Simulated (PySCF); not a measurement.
## What a change does: NMR shielding calculation on Si2H5F

System: Si2H5F, SMILES F[SiH2][SiH3].
Method of the first run: GIAO PBE0/STO-3G NMR shielding, non-relativistic, gas phase (PySCF 2.14.0).

The geometry comes from this level: PBE0-D3(BJ)/def2-SVP. Text and figures count atoms from 1; the logs count them from 0 in places.

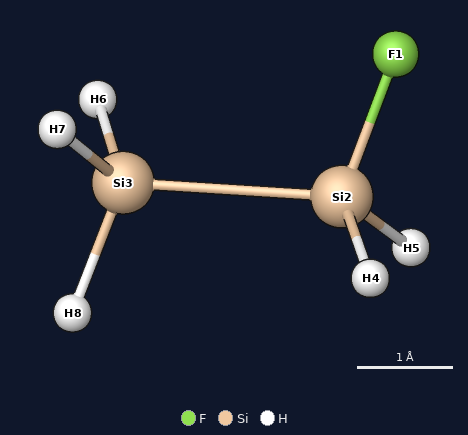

Figure 1. The input geometry (ball-and-stick view, seen at a tilt; atoms are numbered from 1 in the order of the input).

## The input, the first run
```
{"job": {"kind": "nmr", "xc": "PBE0", "basis": "STO-3G", "pop": true}, "charge": 0, "multiplicity": 1}
F      1.874756     0.208858     1.318996
Si     1.213427    -0.008187    -0.157961
Si    -1.116243     0.107697     0.053612
H      1.650590    -1.339707    -0.672810
H      1.734255     1.059979    -1.061725
H     -1.520695     1.445002     0.582794
H     -1.603024    -0.957621     0.981146
H     -1.735864    -0.094098    -1.293391
```

The first line tells a small driver script what to run in PySCF; the rest is the geometry in Å.

Hardware: 1 CPU thread, shared host.

## Output (the first run)
```
coarse grid: 7440 points
cycle   1  E = -673.3217264830  dE = -4.348e-01  |g| = 3.727e-01  |ddm| = 2.887e+00
cycle   2  E = -673.2816446021  dE =  4.008e-02  |g| = 5.731e-01  |ddm| = 1.608e+00
cycle   3  E = -673.3921543660  dE = -1.105e-01  |g| = 2.498e-02  |ddm| = 8.731e-01
cycle   4  E = -673.3923815479  dE = -2.272e-04  |g| = 7.110e-03  |ddm| = 4.955e-02
cycle   5  E = -673.3924060997  dE = -2.455e-05  |g| = 4.853e-04  |ddm| = 1.636e-02
cycle   6  E = -673.3924062209  dE = -1.212e-07  |g| = 9.455e-05  |ddm| = 1.073e-03
final grid: 62320 points
cycle   7  E = -673.3550892476  dE = -1.309e-06  |g| = 1.055e-03  |ddm| = 5.082e-03
cycle   8  E = -673.3550894114  dE = -1.637e-07  |g| = 8.837e-04  |ddm| = 3.350e-03
cycle   9  E = -673.3550897215  dE = -3.101e-07  |g| = 7.449e-05  |ddm| = 1.557e-03
cycle  10  E = -673.3550897240  dE = -2.515e-09  |g| = 8.679e-06  |ddm| = 1.570e-04
cycle  11  E = -673.3550897240  dE = -3.524e-11  |g| = 2.016e-06  |ddm| = 1.982e-05
converged SCF energy = -673.3550897240

GIAO shielding tensors (ppm)
atom      isotropic    diamagn.    paramagn.     s11        s22        s33       span
  0 F      549.032     454.390      94.642    349.927    637.026    660.143    310.217
  1 Si     538.336     868.700    -330.364    461.956    509.169    643.884    181.927
  2 Si     609.570     870.206    -260.637    602.416    612.241    614.052     11.637
  3 H       30.181      31.304      -1.123     26.513     27.666     36.365      9.852
  4 H       30.183      31.189      -1.007     26.514     27.667     36.367      9.853
  5 H       31.056      31.089      -0.033     27.457     28.552     37.159      9.702
  6 H       31.055      31.197      -0.142     27.454     28.554     37.157      9.703
  7 H       31.087      31.185      -0.098     27.525     28.326     37.410      9.885
```

The input of the second run differs as follows (lines with − go, lines with + come):
```diff
-"basis": "STO-3G"
+"basis": "def2-SVP"
```

How does the second run compare with the first run?

The total energy of the second run is 4961.2 kcal/mol lower, which measures the change of settings and not a stability. The HOMO goes from −4.66 to −8.42 eV. The LUMO goes from 6.21 to −0.38 eV. The dipole moment goes from 0.66 to 1.39 D. Of all shieldings, the largest change is that of Si2, by −136.9 ppm. The SCF takes 10 iterations against 11. The basis functions go from 28 to 75.

## Output (the second run)
```
coarse grid: 7440 points
cycle   1  E = -681.1279801222  dE = -1.514e-01  |g| = 5.302e-01  |ddm| = 2.426e+00
cycle   2  E = -681.0493397373  dE =  7.864e-02  |g| = 8.732e-01  |ddm| = 1.153e+00
cycle   3  E = -681.1780823300  dE = -1.287e-01  |g| = 2.264e-02  |ddm| = 7.375e-01
cycle   4  E = -681.1781940924  dE = -1.118e-04  |g| = 9.309e-03  |ddm| = 4.130e-02
cycle   5  E = -681.1782219006  dE = -2.781e-05  |g| = 9.301e-04  |ddm| = 1.422e-02
cycle   6  E = -681.1782222576  dE = -3.570e-07  |g| = 1.547e-04  |ddm| = 1.673e-03
final grid: 62320 points
cycle   7  E = -681.2612490816  dE = -3.681e-06  |g| = 2.674e-04  |ddm| = 7.696e-03
cycle   8  E = -681.2612491049  dE = -2.328e-08  |g| = 9.098e-05  |ddm| = 7.003e-04
cycle   9  E = -681.2612491070  dE = -2.107e-09  |g| = 5.889e-05  |ddm| = 1.900e-04
cycle  10  E = -681.2612491077  dE = -7.326e-10  |g| = 2.070e-05  |ddm| = 6.979e-05
converged SCF energy = -681.2612491077

GIAO shielding tensors (ppm)
atom      isotropic    diamagn.    paramagn.     s11        s22        s33       span
  0 F      424.634     465.832     -41.198    375.112    426.120    472.669     97.557
  1 Si     401.455     877.741    -476.286    318.166    383.697    502.502    184.336
  2 Si     509.020     880.188    -371.168    502.461    508.192    516.406     13.945
  3 H       25.714      28.552      -2.838     22.616     24.865     29.661      7.045
  4 H       25.714      28.473      -2.759     22.618     24.864     29.661      7.043
  5 H       27.696      29.057      -1.362     24.942     25.549     32.596      7.654
  6 H       27.694      29.125      -1.431     24.941     25.549     32.593      7.651
  7 H       28.053      29.056      -1.003     25.575     25.587     32.997      7.422
```

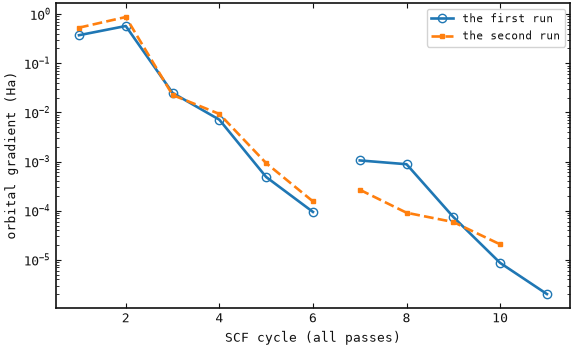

Figure 2. Convergence of the two runs: orbital gradient against the SCF cycle. A break in a curve parts two SCF passes (coarse and final grid). The first run takes 11 cycles in all, and the second run takes 10.

## The two runs side by side

| quantity | the first run | the second run |
| --- | --- | --- |
| outcome | converged | converged |
| total energy (hartree) | −673.355090 | −681.261249 |
| HOMO (eV) | −4.66 | −8.42 |
| LUMO (eV) | 6.21 | −0.38 |
| dipole moment (D) | 0.66 | 1.39 |
| shielding of F1 (ppm) | 549.0 | 424.6 |
| shielding of Si2 (ppm) | 538.3 | 401.5 |
| shielding of Si3 (ppm) | 609.6 | 509.0 |
| shielding of H4 (ppm) | 30.2 | 25.7 |
| shielding of H5 (ppm) | 30.2 | 25.7 |
| shielding of H6 (ppm) | 31.1 | 27.7 |
| shielding of H7 (ppm) | 31.1 | 27.7 |
| SCF iterations | 11 | 10 |
| basis functions | 28 | 75 |
| wall time (shared host) | 1.5 s | 3.1 s |
